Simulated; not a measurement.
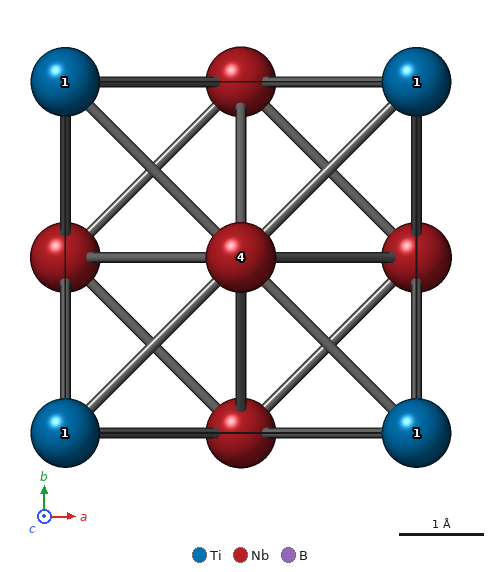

A crystal of TiNb$_{3}$B (a generated structure, set up in Pm-3m) (coarse preliminary run), before the relaxation. A ball-and-stick model of the cell of the calculation, seen along the c axis.

Computed with DFT PBE, scalar-relativistic, plane waves, PAW.

Input
```yaml
crystal:
  lattice:
    - [4.18978187, 0.0, 0.0]
    - [0.0, 4.18978187, 0.0]
    - [0.0, 0.0, 4.18978187]
  atoms:
    - { symbol: Ti, position: [0.0, 0.0, 0.0] }
    - { symbol: Nb, position: [0.0, 0.5, 0.5] }
    - { symbol: Nb, position: [0.5, 0.0, 0.5] }
    - { symbol: Nb, position: [0.5, 0.5, 0.0] }
    - { symbol: B, position: [0.5, 0.5, 0.5] }
basis:
  ecutwfc: 420
kpoints:
  mp_grid: { grid: [4, 4, 4] }
hamiltonian:
  xc: pbe
scf:
  occupations: { method: gaussian, width: 0.1 }
  lower_state_search: "off"
output:
  forces: true
  stress: true
  eigenvalues: true
relax:
  adjacent_minimum: "off"
  f_tol: 0.04
  max_steps: 70
  cell: { stress_tol: 0.4 }
```

Run as
```bash
dft run input.yaml --threads 1 --pin off --max-ram 2560MiB --backend cpu --events-out ev --progress --plain --runs-dir out
```

> What does the optimiser find from here?

No atom moves by more than 0.005 Å relative to the cell. The drawn cell changes as follows: a = b = c 4.190 → 4.394 Å (+4.9 %); the volume changes by +15.3 %. Near-neighbour distances that change, for instance: Ti1–Nb2 2.963 → 3.107 Å, Nb2–Nb3 2.963 → 3.107 Å, Nb2–B5 2.095 → 2.197 Å. The space group stays Pm-3m (No. 221). After 1 accepted move (2 points after the start) the energy has fallen by 0.979 eV per cell of the calculation. All forces vanish by symmetry, so only the cell relaxes. Pressure: 30.49 GPa at the start and 0.30 GPa at the end. The SCF was repeated once at an unchanged geometry on a basis and grid sized afresh for the cell, which shifted the energy by 5.9 meV per cell of the calculation at most. Cost: 3.9 s on 1 thread of AMD EPYC 7R43 64-Core Processor (Zen 3) (shared host), peak memory 0.42 GiB.

History of the run:

```json
{"step": "0", "E − E(0), meV/atom": "0.00", "pressure, GPa": "30.49", "volume, Å³/atom": "14.710", "note": ""}
{"step": "1", "E − E(0), meV/atom": "-194.55", "pressure, GPa": "0.25", "volume, Å³/atom": "16.968", "note": ""}
{"step": "2", "E − E(0), meV/atom": "-195.72", "pressure, GPa": "0.30", "volume, Å³/atom": "16.968", "note": "same geometry, new basis"}
```

The structure at the end:

```
CELL_PARAMETERS angstrom
4.39403 0.00000 0.00000
0.00000 4.39403 0.00000
0.00000 0.00000 4.39403
ATOMIC_POSITIONS crystal
Ti 0.00000 0.00000 0.00000
Nb 0.00000 0.50000 0.50000
Nb 0.50000 0.00000 0.50000
Nb 0.50000 0.50000 0.00000
B 0.50000 0.50000 0.50000
```

The end point in the same view:

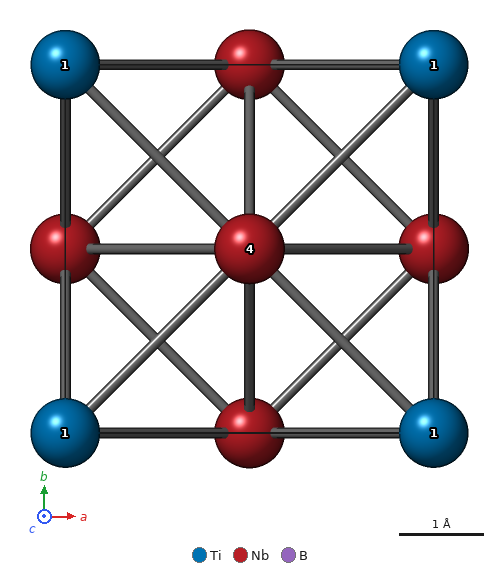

Limits of the set-up: the k-point mesh may be coarse for a cell with partly filled bands.
